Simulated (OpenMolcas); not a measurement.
# UPW91/def-TZVP (RICD fitting, PCM ethanol) run of CH4BS (SMILES C[B]S)

Aim: the energy difference between two shapes of CH4BS at UPW91/def-TZVP (RICD fitting, PCM ethanol), from 2 runs. 

The calculation is run with OpenMolcas 26.06.

2 further runs of the same task are left out: 1 that didn't finish, 1 set aside as unsound or not needed.

### Step 1. Starting point

CH4BS: 7 atoms, total charge 0, spin state doublet. SMILES: `C[B]S`. Geometry: relaxed at PBE0-D4/def2-TZVP. This is one conformer, not always the lowest.

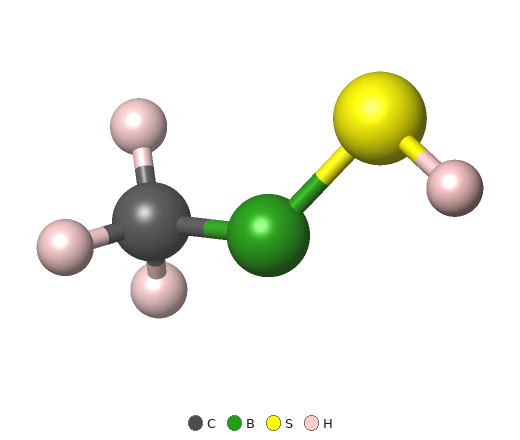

Viewed from a chosen angle; carbon dark grey, boron green, sulfur yellow, hydrogen pink.

### Step 2. Energy and gradient at UPW91/def-TZVP (RICD fitting, PCM ethanol)

Input file test.inp:

```
&GATEWAY
  BasisSet
  C.def-TZVP....
  C1 -0.877200 0.454500 -0.160300 angstrom
  End of Basis
  BasisSet
  B.def-TZVP....
  B2 0.209500 -0.571500 0.240900 angstrom
  End of Basis
  BasisSet
  S.def-TZVP....
  S3 1.952900 -0.430400 0.053400 angstrom
  End of Basis
  BasisSet
  H.def-TZVP....
  H4 -1.579800 -0.007400 -0.862100 angstrom
  H5 -0.492900 1.374600 -0.613900 angstrom
  H6 -1.471500 0.726300 0.718400 angstrom
  H7 2.320300 -1.614000 0.577800 angstrom
  End of Basis
  RICD
  RF-Input
  PCM-Model
  Solvent=ethanol
  End of RF-Input

&SEWARD

&SCF
  UHF
  Spin=2
  KSDFT=2
  1.0 GGA_X_PW91
  1.0 GGA_C_PW91
  PrOrbitals=1

&ALASKA
```

Command:

```console
export MOLCAS_MEM=1860
pymolcas test.inp > test.log
```

Output:

```text
--- Start Module: gateway ---
[...]
--- Stop Module: gateway /rc=_RC_ALL_IS_WELL_ ---
[...]
      Basis functions           84
[...]
--- Start Module: scf ---
[...]
       Convergence after  13 Iterations
[...]
::    Total KS-DFT energy                            -463.4967145997
[...]
      Total spin, S                                     0.5017064885
[...]
      Total electronic charge=   31.000000
      Total            charge=   -0.000000
[...]
      Dipole Moment (debye):
      Origin of the operator (angstrom)=    0.8979   -0.2392    0.0382
                   X= -6.8692E-02               Y=  7.7589E-05               Z=  4.3412E-03           Total=  6.8829E-02
      Quadrupole Moment (debye*angstrom):
[...]
--- Stop Module: scf /rc=_RC_ALL_IS_WELL_ ---
[...]
--- Start Module: alaska ---
[...]
 *              Molecular gradients               *
 **************************************************
  Irreducible representation: a
 ------------------------------------------------------------------------------------------
                              X                       Y                       Z
 ------------------------------------------------------------------------------------------
  C1               -2.48315160677404E-03    2.33564249103013E-03   -8.28112367161293E-04
  B2                6.29466330561090E-03   -3.39086044025549E-05   -4.50239549425469E-04
  S3               -4.74604225264841E-03   -7.99451282024854E-03    4.05072990367472E-03
  H4                2.97500555657360E-03    1.48223130957836E-03    2.69956184339781E-03
  H5               -1.33524863694690E-03   -3.75250244074676E-03    1.82583428632710E-03
  H6                2.60887583542191E-03   -1.26842071297117E-03   -3.25225959079312E-03
  H7               -3.70571867040703E-03    8.69671615987944E-03   -3.80606088152002E-03
 ------------------------------------------------------------------------------------------
--- Stop Module: alaska /rc=_RC_ALL_IS_WELL_ ---
[...]
```

Run time: 14 s. Hardware: 1 thread of Arm Neoverse V1, shared host.

### Step 3. The distorted shape

Input file test.input:

```
&GATEWAY
 BasisSet
 C.def-TZVP....
 C1 -0.733037 0.321056 -0.117430 angstrom
 End of Basis
 BasisSet
 B.def-TZVP....
 B2 0.172211 -0.694865 0.135327 angstrom
 End of Basis
 BasisSet
 S.def-TZVP....
 S3 1.784807 -0.331684 -0.151913 angstrom
 End of Basis
 BasisSet
 H.def-TZVP....
 H4 -1.626370 -0.083631 -0.885553 angstrom
 H5 -0.411456 1.409840 -0.522585 angstrom
 H6 -1.459541 0.663376 0.710938 angstrom
 H7 2.377098 -1.624943 0.677033 angstrom
 End of Basis
 RICD
 RF-Input
 PCM-Model
 Solvent=ethanol
 End of RF-Input

&SEWARD

&SCF
 UHF
 Spin
 2
 KSDFT
 2
 1.0 GGA_X_PW91
 1.0 GGA_C_PW91
 PrOrbitals
 1

&ALASKA
```

Command:

```console
export MOLCAS_MEM=1860
pymolcas test.input > test.log
```

Output:

```text
--- Start Module: gateway ---
[...]
--- Stop Module: gateway /rc=_RC_ALL_IS_WELL_ ---
[...]
      Basis functions           84
[...]
--- Start Module: scf ---
[...]
       Convergence after  12 Iterations
[...]
::    Total KS-DFT energy                            -463.4313472789
[...]
      Total spin, S                                     0.5021480910
[...]
      Total electronic charge=   31.000000
      Total            charge=   -0.000000
[...]
      Dipole Moment (debye):
      Origin of the operator (angstrom)=    0.8309   -0.2378   -0.0813
                   X= -2.8732E-01               Y=  1.6743E-01               Z=  3.0502E-01           Total=  4.5125E-01
      Quadrupole Moment (debye*angstrom):
[...]
--- Stop Module: scf /rc=_RC_ALL_IS_WELL_ ---
[...]
--- Start Module: alaska ---
[...]
 *              Molecular gradients               *
 **************************************************
  Irreducible representation: a
 ------------------------------------------------------------------------------------------
                              X                       Y                       Z
 ------------------------------------------------------------------------------------------
  C1                1.49200896628219E-01   -1.10837566337741E-01    4.93086585657120E-02
  B2               -3.04928630815589E-02    6.30821243235928E-02   -2.68316376526747E-02
  S3               -7.83055250700126E-02    5.34960278261041E-02   -3.04253453522643E-02
  H4               -3.92708007891591E-02   -1.79279806522334E-02   -2.70976448152633E-02
  H5                5.04416952310729E-03    4.16474693903304E-02   -8.29767526117764E-03
  H6               -1.88566436329265E-02    1.43211317352994E-02    1.01982713493602E-02
  H7                1.19331720870213E-02   -4.28156812576552E-02    3.22365068095185E-02
 ------------------------------------------------------------------------------------------
--- Stop Module: alaska /rc=_RC_ALL_IS_WELL_ ---
[...]
```

Wall time 14 s (1 thread of Arm Neoverse V1, shared host).

### Step 4. What came out

At UPW91/def-TZVP (RICD fitting, PCM ethanol):

| quantity | value |
| --- | --- |
| first shape: total energy | -463.49671 Eh |
| first shape: dipole moment | 0.07 D |
| first shape: HOMO energy (highest over α and β) | -4.38 eV |
| first shape: LUMO energy (lowest over α and β) | -2.26 eV |
| first shape: ⟨S²⟩ | 0.753 |
| first shape: largest force on an atom | 0.524 eV/Å |
| distorted shape: total energy | -463.43135 Eh |
| distorted shape: dipole moment | 0.45 D |
| distorted shape: HOMO energy (highest over α and β) | -4.47 eV |
| distorted shape: LUMO energy (lowest over α and β) | -2.46 eV |
| distorted shape: ⟨S²⟩ | 0.754 |
| distorted shape: largest force on an atom | 9.888 eV/Å |
| energy change with the atoms displaced | 1.779 eV |

In words: With the atoms displaced the energy rises by 1.78 eV (172 kJ/mol). The first shape isn't relaxed at this level, so the change isn't measured from a minimum. The largest force (first shape) is 0.52 eV/Å: the shape isn't a stationary point for this species at this level. Mulliken charges (distorted shape) run from -0.46 on C1 to +0.18 on H6.
